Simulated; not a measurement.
# Geometry relaxation of MgSn2N2 (part 1 of 2)

System: MgSn2N2 (Pmmm, 5 atoms in the cell).
Method: DFT PBE, scalar-relativistic, plane waves, PAW, no spin polarisation.

The structure was made by a generator, so it may or may not be a known phase. Figures and captions count atoms from 1; the log counts them from 0 in places.

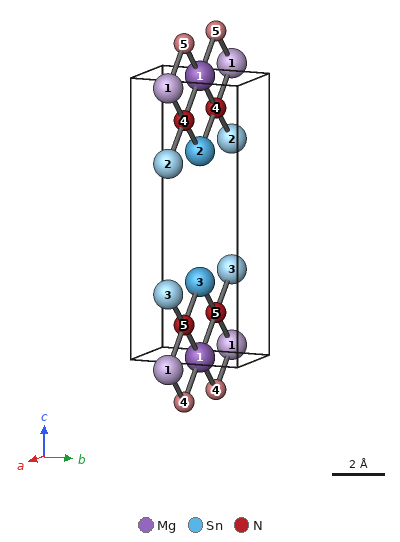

**Figure 1.** The structure as given in the input (ball-and-stick view of the cell of the calculation, seen slightly off an axis; neighbours outside the cell are drawn fainter; atoms are numbered from 1 in the order of the input).

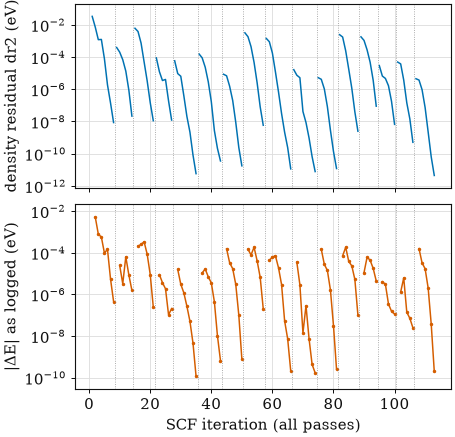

**Figure 2.** Convergence of the self-consistent field: density residual dr2 and size of the energy change against the SCF iteration. The dotted lines part the SCF passes of the relaxation: geometry steps, rejected trials and re-solves on a re-selected basis. The 16 passes take 6 to 9 iterations each, 113 in all.

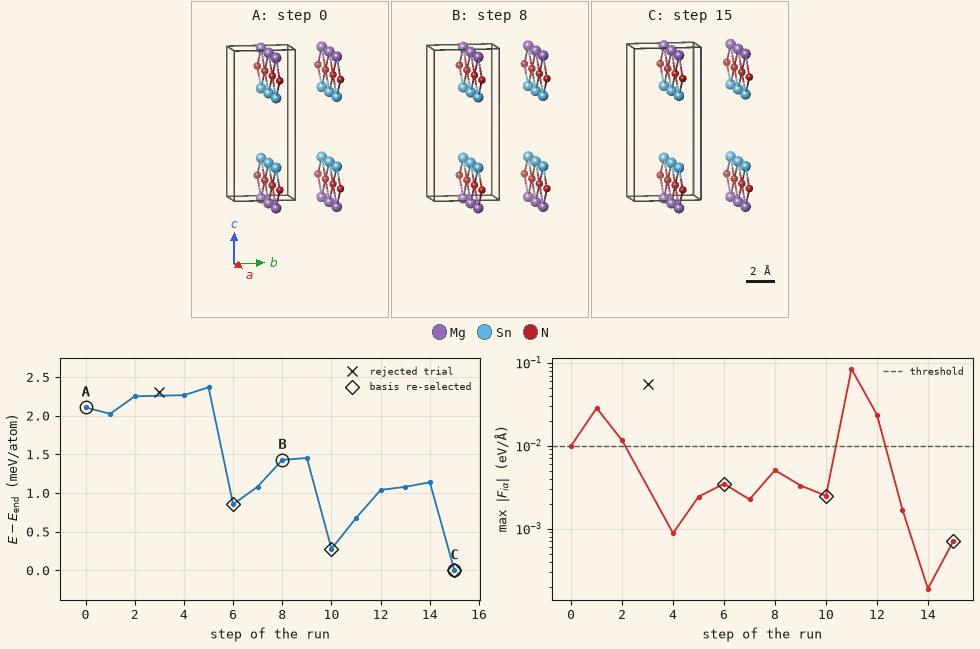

**Figure 3.** Frames of the relaxation (ball-and-stick view of the cell of the calculation, repeated 3 × 2 × 1, seen slightly off an axis) above the curves, on which the letters mark them (the first geometry is step 0 here and step 1 in the log).

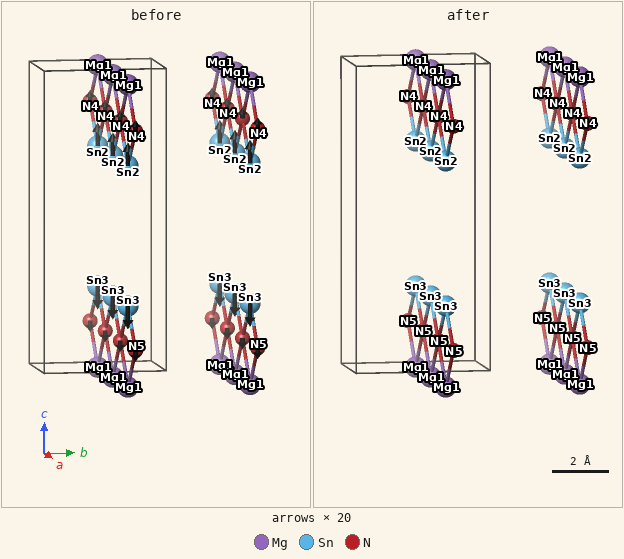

**Figure 4.** Before (left) and after (right) the relaxation, at one scale (ball-and-stick view of the cell of the calculation, repeated 3 × 2 × 1, seen slightly off an axis). The black arrows give the displacements (without the part carried along by the change of the cell), magnified 20 times. The largest moves relative to the cell, 0.043 Å, are those of Sn2 and Sn3. By element the largest moves are Sn 0.043 Å, N 0.020 Å. Mg stays in place. The drawn cell changes as follows: a stays at 3.089 Å, b 4.505 → 4.942 Å (+9.7 %), c 11.054 → 11.230 Å (+1.6 %); the volume changes by +11.4 %. The space group stays Pmmm (No. 47). The energy falls by 1.0 meV per atom in 12 geometry steps. The largest force component goes from 0.0099 to 0.00071 eV/Å. The pressure goes from 0.09 to 0.01 GPa. The line search rejected the trial step at point 3 (counted from 0) and went back. 2 further SCFs at an unchanged geometry re-selected the plane-wave basis for the new cell. The energy change given includes the shifts at the re-selections in mid-walk, which come without any move. A last SCF at the same geometry on a re-selected plane-wave basis shifts the energy by −1.1 meV per atom. (Atoms are counted from 1 in the order of the input.)

The input and output of the run follow.

## Input
```yaml
crystal:
  lattice:
    - [3.0889525448, 0.0, 0.0]
    - [0.0, 4.5052014712, 0.0]
    - [0.0, 0.0, 11.0544028369]
  atoms:
    - { symbol: Mg, position: [0.5, 0.5, 0.0] }
    - { symbol: Sn, position: [0.5, 0.5, 0.7320059815] }
    - { symbol: Sn, position: [0.5, 0.5, 0.2679940185] }
    - { symbol: "N", position: [0.0, 0.5, 0.8632378758] }
    - { symbol: "N", position: [0.0, 0.5, 0.1367621242] }
basis:
  ecutwfc: 420
kpoints:
  mp_grid: { grid: [10, 6, 4] }
hamiltonian:
  xc: pbe
scf:
  occupations: { method: gaussian, width: 0.02 }
output:
  forces: true
  stress: true
  eigenvalues: true
relax:
  adjacent_minimum: "off"
  f_tol: 0.01
  max_steps: 80
  cell: { stress_tol: 0.05 }
```

Launched with:
```bash
dft run input.yaml --threads 1 --pin off --max-ram 2560MiB --backend cpu --events-out ev --progress --plain --runs-dir out
```

## What the program printed
```
Engine: dft, x86_64-unknown-linux-gnu
Pseudopotentials: kind: paw
Pseudopotential: Mg, paw, valence charge 10, recommended cutoff 420 eV (normal), Mg.paw
Pseudopotential: Sn, paw, valence charge 14, recommended cutoff 420 eV (normal), Sn.paw
Pseudopotential: N, paw, valence charge 5, recommended cutoff 420 eV (normal), N.paw
Functional definition: PBE
  parameter kappa = 0.804
  parameter beta = 0.06672455060314922
  exchange = pbe_x(kappa = kappa, mu = beta*pi^2/3)
  correlation = pbe_c(beta = beta)
Crystal: 5 atoms, lattice volume = 153.837 Å³
Basis set: ecut = 420 eV, 2993 PW (Γ), exchange–correlation on 48×64×150 points (8 copies of the dense FFT grid, shifted against one another)
Bands: 29, of which v1, the nominal top of the filled ones, is band 24 counted from 1 (23 counted from 0)
Symmetry: 8 space group operations
Space group: Pmmm (ITA 47), of the structure as read, at distance tolerance 5.4e-5 Å
k-points: 72 of 240
Non-local potential: Mg, projectors of the file, l = 0: 3, l = 1: 2, l = 2: 1
Non-local potential: Sn, projectors of the file, l = 0: 2, l = 1: 2, l = 2: 2, l = 3: 2
Non-local potential: N, projectors of the file, l = 0: 2, l = 1: 2, l = 2: 1
PAW form: soft (Blöchl's): semilocal exchange-correlation on the pseudo side does not see the compensation charge
PAW one-centre angular grid: Mg, 110 points (default); XC on 64 Gauss nodes
PAW one-centre angular grid: Sn, 590 points (default); XC on 64 Gauss nodes
PAW one-centre angular grid: N, 110 points (default); XC on 64 Gauss nodes
Initial density: superposition of atomic densities (neutral atoms: chi_scale 0, normalization atom), corrected by the library's trained network
Initial wavefunctions: pseudopotential atomic-orbital guess
Functional: x = pbe(κ = 0.804, μ = 0.2195149727645171), c = pbe(β = 0.06672455060314922)
SCF iter   1: F=—  HF=-14739.162983 eV  |F-HF|=—  |Δ(HF+E_count)|=         —  Δρ=5.02e-3  dr2=3.30e-2  ethr=1.77e-3  ⟨swp⟩=7.3  Hψ=9645  notcnv=0
preconditioner: auto → Resta (q_TF=auto, 2.247 Å⁻¹)  ε∞=2.4  [insulator: Δε(μ)=0.666 eV  Ē_g=16.106 eV  σ=0.020 eV  W_gap=1.00  n_scr=26 (ndim 8)  ℏωp=18.9 eV  f_vac=0.288  D(μ)=0.00/eV (n_scr^D=0)  ε∞_Penn≈2.4]
SCF iter   2: F=—  HF=-14739.157885 eV  |F-HF|=—  |Δ(HF+E_count)|=   5.10e-3  Δρ=2.41e-3  dr2=7.12e-3  ethr=6.88e-5  ⟨swp⟩=2.9  Hψ=4168  notcnv=0  defer=72
SCF iter   3: F=—  HF=-14739.158652 eV  |F-HF|=—  |Δ(HF+E_count)|=   7.68e-4  Δρ=5.13e-4  dr2=1.18e-3  ethr=1.48e-5  ⟨swp⟩=2.0  Hψ=2859  notcnv=0  defer=72
SCF iter   4: F=—  HF=-14739.159212 eV  |F-HF|=—  |Δ(HF+E_count)|=   5.59e-4  Δρ=6.22e-4  dr2=1.22e-3  ethr=2.46e-6  ⟨swp⟩=2.0  Hψ=3069  notcnv=0  defer=72
SCF iter   5: F=—  HF=-14739.159117 eV  |F-HF|=—  |Δ(HF+E_count)|=   9.44e-5  Δρ=1.92e-4  dr2=7.70e-5  ethr=2.46e-6  ⟨swp⟩=2.0  Hψ=2478  notcnv=0  defer=72
SCF iter   6: F=—  HF=-14739.159262 eV  |F-HF|=—  |Δ(HF+E_count)|=   1.45e-4  Δρ=2.70e-5  dr2=1.87e-6  ethr=1.60e-7  ⟨swp⟩=2.0  Hψ=2737  notcnv=0  defer=72
SCF iter   7: F=—  HF=-14739.159267 eV  |F-HF|=—  |Δ(HF+E_count)|=   5.34e-6  Δρ=8.50e-6  dr2=1.38e-7  ethr=3.90e-9  ⟨swp⟩=2.1  Hψ=3319  notcnv=0  defer=72
SCF iter   8: F=-14739.159268 eV  HF=-14739.159268 eV  |F-HF|=1.58e-8  |Δ(HF+E_count)|=   4.47e-7  Δρ=1.79e-6  dr2=8.45e-9  ethr=2.08e-10  ⟨swp⟩=10.3  Hψ=9592  notcnv=0
SCF 1 converged in 8 iterations: F = -14739.159268 eV  dr2 = 8.45e-9
  greatest PAW one-centre occupation: 1.000 electrons in one spin orbital (limit 2), on the Mg atom at site 0 (counted from 0), in its partial waves of l = 1
relax step   1: F+E_penalty+E_count = -14739.15926766 eV  Δ(F+E_penalty+E_count) = +0.000e0 eV  max|allowed force component| = 9.946e-3 eV/Å  Δτ_max = 0.0000 Å  P = +0.093 GPa  Ω = 153.837 Å³  (8 SCF iters, dr2 threshold 1.00e-7 eV, accepted)
Crystal: 5 atoms, lattice volume = 154.940 Å³
Basis set: ecut = 420 eV, 3005 PW (Γ), exchange–correlation on 48×64×150 points (8 copies of the dense FFT grid, shifted against one another)
Initial density: handed on by an earlier stage of this run
Initial wavefunctions: those handed on with the density
iter 1 solved again at ethr=7.78e-7 eV; its pass at ethr=3.10e-3 eV (dr2=3.73e-4 eV) is discarded
SCF iter   1: F=—  HF=-14739.159579 eV  |F-HF|=—  |Δ(HF+E_count)|=         —  Δρ=3.67e-4  dr2=3.88e-4  ethr=7.78e-7  ⟨swp⟩=2.7  Hψ=12168  notcnv=0
preconditioner: auto → Resta (q_TF=auto, 2.244 Å⁻¹)  ε∞=2.4  [insulator: Δε(μ)=0.642 eV  Ē_g=16.040 eV  σ=0.020 eV  W_gap=1.00  n_scr=26 (ndim 8)  ℏωp=18.9 eV  f_vac=0.308  D(μ)=0.00/eV (n_scr^D=0)  ε∞_Penn≈2.4]
SCF iter   2: F=—  HF=-14739.159603 eV  |F-HF|=—  |Δ(HF+E_count)|=   2.42e-5  Δρ=2.70e-4  dr2=1.98e-4  ethr=7.78e-7  ⟨swp⟩=2.0  Hψ=2557  notcnv=0
SCF iter   3: F=—  HF=-14739.159606 eV  |F-HF|=—  |Δ(HF+E_count)|=   3.21e-6  Δρ=1.47e-4  dr2=6.74e-5  ethr=4.12e-7  ⟨swp⟩=2.0  Hψ=2543  notcnv=0
SCF iter   4: F=—  HF=-14739.159669 eV  |F-HF|=—  |Δ(HF+E_count)|=   6.27e-5  Δρ=6.14e-5  dr2=1.32e-5  ethr=1.40e-7  ⟨swp⟩=2.0  Hψ=2364  notcnv=0
SCF iter   5: F=—  HF=-14739.159678 eV  |F-HF|=—  |Δ(HF+E_count)|=   8.47e-6  Δρ=1.42e-5  dr2=8.63e-7  ethr=2.75e-8  ⟨swp⟩=2.0  Hψ=2846  notcnv=0
SCF iter   6: F=-14739.159679 eV  HF=-14739.159679 eV  |F-HF|=4.40e-8  |Δ(HF+E_count)|=   1.53e-6  Δρ=3.14e-6  dr2=2.12e-8  ethr=2.56e-10  ⟨swp⟩=5.0  Hψ=10493  notcnv=0
SCF 2 converged in 6 iterations: F = -14739.159679 eV  dr2 = 2.12e-8
[... from here on the iterations of each SCF are left out, up to the last one ...]
relax step   2: F+E_penalty+E_count = -14739.15967920 eV  Δ(F+E_penalty+E_count) = -4.115e-4 eV  max|allowed force component| = 2.839e-2 eV/Å  Δτ_max = 0.0020 Å  P = +0.077 GPa  Ω = 154.940 Å³  energy of the carried Pulay correction = -9.295e-4 eV  (6 SCF iters, dr2 threshold 1.23e-7 eV, accepted)
Crystal: 5 atoms, lattice volume = 159.393 Å³
Basis set: ecut = 420 eV, 3109 PW (Γ), exchange–correlation on 48×64×150 points (8 copies of the dense FFT grid, shifted against one another)
preconditioner: auto → Resta (q_TF=auto, 2.234 Å⁻¹)  ε∞=2.3  [insulator: Δε(μ)=0.724 eV  Ē_g=16.028 eV  σ=0.020 eV  W_gap=1.00  n_scr=26 (ndim 8)  ℏωp=18.6 eV  f_vac=0.333  D(μ)=0.00/eV (n_scr^D=0)  ε∞_Penn≈2.3]
SCF 3 converged in 7 iterations: F = -14739.158545 eV  dr2 = 1.10e-8
relax step   3: F+E_penalty+E_count = -14739.15854544 eV  Δ(F+E_penalty+E_count) = +1.134e-3 eV  max|allowed force component| = 1.156e-2 eV/Å  Δτ_max = 0.0124 Å  P = +0.008 GPa  Ω = 159.393 Å³  energy of the carried Pulay correction = -4.738e-3 eV  (7 SCF iters, dr2 threshold 8.02e-8 eV, accepted)
Crystal: 5 atoms, lattice volume = 159.673 Å³
preconditioner: auto → Resta (q_TF=auto, 2.233 Å⁻¹)  ε∞=2.3  [insulator: Δε(μ)=0.741 eV  Ē_g=16.026 eV  σ=0.020 eV  W_gap=1.00  n_scr=26 (ndim 8)  ℏωp=18.6 eV  f_vac=0.329  D(μ)=0.00/eV (n_scr^D=0)  ε∞_Penn≈2.3]
SCF 4 converged in 6 iterations: F = -14739.158259 eV  dr2 = 1.21e-8
relax step   4: F+E_penalty+E_count = -14739.15825900 eV  Δ(F+E_penalty+E_count) = +2.864e-4 eV  max|allowed force component| = 5.523e-2 eV/Å  Δτ_max = 0.0039 Å  P = +0.021 GPa  Ω = 159.673 Å³  energy of the carried Pulay correction = -4.948e-3 eV  (6 SCF iters, dr2 threshold 1.26e-8 eV, rejected (line search))
Crystal: 5 atoms, lattice volume = 159.586 Å³
preconditioner: auto → Resta (q_TF=auto, 2.233 Å⁻¹)  ε∞=2.3  [insulator: Δε(μ)=0.744 eV  Ē_g=16.028 eV  σ=0.020 eV  W_gap=1.00  n_scr=26 (ndim 8)  ℏωp=18.6 eV  f_vac=0.327  D(μ)=0.00/eV (n_scr^D=0)  ε∞_Penn≈2.3]
SCF 5 converged in 8 iterations: F = -14739.158472 eV  dr2 = 5.69e-12
relax step   5: F+E_penalty+E_count = -14739.15847170 eV  Δ(F+E_penalty+E_count) = +7.374e-5 eV  max|allowed force component| = 8.797e-4 eV/Å  Δτ_max = 0.0008 Å  P = +0.009 GPa  Ω = 159.586 Å³  energy of the carried Pulay correction = -4.894e-3 eV  (8 SCF iters, accepted)
Crystal: 5 atoms, lattice volume = 160.291 Å³
Basis set: ecut = 420 eV, 3117 PW (Γ), exchange–correlation on 48×64×150 points (8 copies of the dense FFT grid, shifted against one another)
preconditioner: auto → Resta (q_TF=auto, 2.232 Å⁻¹)  ε∞=2.3  [insulator: Δε(μ)=0.755 eV  Ē_g=16.024 eV  σ=0.020 eV  W_gap=1.00  n_scr=26 (ndim 8)  ℏωp=18.5 eV  f_vac=0.332  D(μ)=0.00/eV (n_scr^D=0)  ε∞_Penn≈2.3]
SCF 6 converged in 8 iterations: F = -14739.157965 eV  dr2 = 3.49e-11
relax step   6: F+E_penalty+E_count = -14739.15796509 eV  Δ(F+E_penalty+E_count) = +5.066e-4 eV  max|allowed force component| = 2.424e-3 eV/Å  Δτ_max = 0.0004 Å  P = -0.004 GPa  Ω = 160.291 Å³  energy of the carried Pulay correction = -5.469e-3 eV  (8 SCF iters, accepted)
Initial wavefunctions: pseudopotential atomic-orbital guess (no wavefunctions were taken with the density)
preconditioner: auto → Resta (q_TF=auto, 2.232 Å⁻¹)  ε∞=2.3  [insulator: Δε(μ)=0.757 eV  Ē_g=16.025 eV  σ=0.020 eV  W_gap=1.00  n_scr=26 (ndim 8)  ℏωp=18.5 eV  f_vac=0.331  D(μ)=0.00/eV (n_scr^D=0)  ε∞_Penn≈2.3]
SCF 7 converged in 7 iterations: F = -14739.165535 eV  dr2 = 1.74e-11
relax step   7: F+E_penalty+E_count = -14739.16553511 eV  Δ(F+E_penalty+E_count) = -7.570e-3 eV  max|allowed force component| = 3.464e-3 eV/Å  Δτ_max = 0.0000 Å  P = +0.058 GPa  Ω = 160.291 Å³  stress off target by 1.18e-1 GPa  SCF on the basis re-selected at this cell (its energy is not comparable with the rows above)  (7 SCF iters)
basis re-selected at this cell: Δ(F+E_penalty+E_count) = -7.570e-3 eV, ΔP = +0.062 GPa vs the last step (what re-selecting the basis moved, of the pressure what is left beyond the Pulay correction that the steps carried, after the strain that the cell walked since its last selection, with what the two solves' SCF thresholds leave and, on support functions, any second-order correction that the steps lacked; it is no measure of the basis error at this ecutwfc). This SCF's stress stands 1.18e-1 GPa from its target on what of the cell is left free (relax.cell.stress_tol is 5.00e-2 GPa) and its largest allowed force component is 3.46e-3 eV/Å (relax.f_tol is 1.00e-2 eV/Å): not within both, so this SCF does not close the relaxation
Crystal: 5 atoms, lattice volume = 163.490 Å³
Basis set: ecut = 420 eV, 3169 PW (Γ), exchange–correlation on 48×64×150 points (8 copies of the dense FFT grid, shifted against one another)
preconditioner: auto → Resta (q_TF=auto, 2.224 Å⁻¹)  ε∞=2.3  [insulator: Δε(μ)=0.804 eV  Ē_g=16.010 eV  σ=0.020 eV  W_gap=1.00  n_scr=26 (ndim 8)  ℏωp=18.4 eV  f_vac=0.348  D(μ)=0.00/eV (n_scr^D=0)  ε∞_Penn≈2.3]
SCF 8 converged in 7 iterations: F = -14739.164380 eV  dr2 = 5.74e-9
relax step   8: F+E_penalty+E_count = -14739.16437954 eV  Δ(F+E_penalty+E_count) = +1.156e-3 eV  max|allowed force component| = 2.244e-3 eV/Å  Δτ_max = 0.0004 Å  P = +0.031 GPa  Ω = 163.490 Å³  energy of the carried Pulay correction = -2.767e-3 eV  (7 SCF iters, dr2 threshold 3.49e-8 eV, accepted)
Crystal: 5 atoms, lattice volume = 165.642 Å³
Basis set: ecut = 420 eV, 3219 PW (Γ), exchange–correlation on 48×64×150 points (8 copies of the dense FFT grid, shifted against one another)
preconditioner: auto → Resta (q_TF=auto, 2.219 Å⁻¹)  ε∞=2.3  [insulator: Δε(μ)=0.846 eV  Ē_g=16.006 eV  σ=0.020 eV  W_gap=1.00  n_scr=26 (ndim 8)  ℏωp=18.2 eV  f_vac=0.355  D(μ)=0.00/eV (n_scr^D=0)  ε∞_Penn≈2.3]
SCF 9 converged in 9 iterations: F = -14739.162659 eV  dr2 = 1.13e-11
relax step   9: F+E_penalty+E_count = -14739.16265939 eV  Δ(F+E_penalty+E_count) = +1.720e-3 eV  max|allowed force component| = 5.056e-3 eV/Å  Δτ_max = 0.0030 Å  P = +0.003 GPa  Ω = 165.642 Å³  energy of the carried Pulay correction = -4.781e-3 eV  (9 SCF iters, accepted)
Crystal: 5 atoms, lattice volume = 165.777 Å³
preconditioner: auto → Resta (q_TF=auto, 2.219 Å⁻¹)  ε∞=2.3  [insulator: Δε(μ)=0.858 eV  Ē_g=16.010 eV  σ=0.020 eV  W_gap=1.00  n_scr=26 (ndim 8)  ℏωp=18.2 eV  f_vac=0.354  D(μ)=0.00/eV (n_scr^D=0)  ε∞_Penn≈2.3]
SCF 10 converged in 8 iterations: F = -14739.162535 eV  dr2 = 7.67e-12
relax step  10: F+E_penalty+E_count = -14739.16253532 eV  Δ(F+E_penalty+E_count) = +1.241e-4 eV  max|allowed force component| = 3.304e-3 eV/Å  Δτ_max = 0.0024 Å  P = +0.004 GPa  Ω = 165.777 Å³  energy of the carried Pulay correction = -4.923e-3 eV  (8 SCF iters, accepted)
Basis set: ecut = 420 eV, 3219 PW (Γ), exchange–correlation on 48×72×150 points (8 copies of the dense FFT grid, shifted against one another)
preconditioner: auto → Resta (q_TF=auto, 2.219 Å⁻¹)  ε∞=2.3  [insulator: Δε(μ)=0.859 eV  Ē_g=16.009 eV  σ=0.020 eV  W_gap=1.00  n_scr=26 (ndim 8)  ℏωp=18.2 eV  f_vac=0.353  D(μ)=0.00/eV (n_scr^D=0)  ε∞_Penn≈2.3]
SCF 11 converged in 7 iterations: F = -14739.168412 eV  dr2 = 1.18e-11
```

The PBE cell relaxation behind this (5 atoms in its input) took 5.4 min of wall time on one thread of Intel Xeon at 2.7 GHz, with a peak memory of 0.61 GiB. The host was shared with other jobs. The program was a development build.
